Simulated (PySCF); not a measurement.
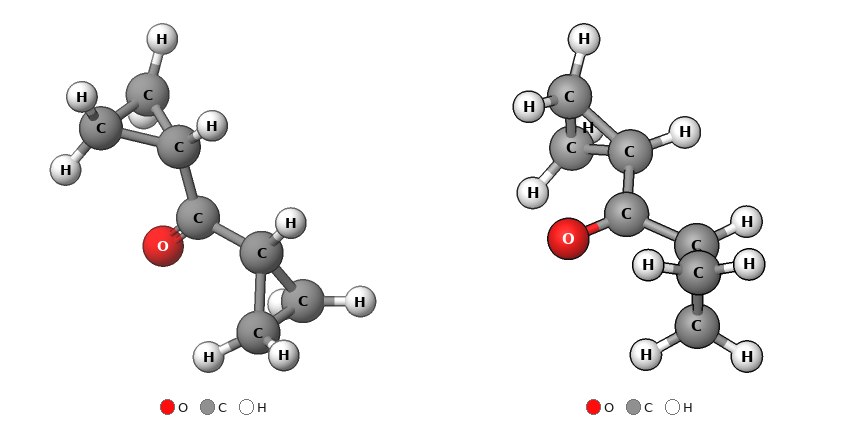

Two views of one molecule.

The computed structure is the end point of a PBE0-D3(BJ)/def2-SVP optimisation. No frequency run is at hand to confirm it as a minimum.

### Which formula does it have?

C₇H₁₀O, 18 atoms: 7 carbon, 10 hydrogen and 1 oxygen.

### Count the bonded pairs by element.

10 C–H, 8 C–C, 1 C–O.

Run time: the PBE0-D3(BJ)/def2-SVP geometry optimisation behind this (18 atoms in its input) took 54 s of wall time on one thread (processor not recorded).
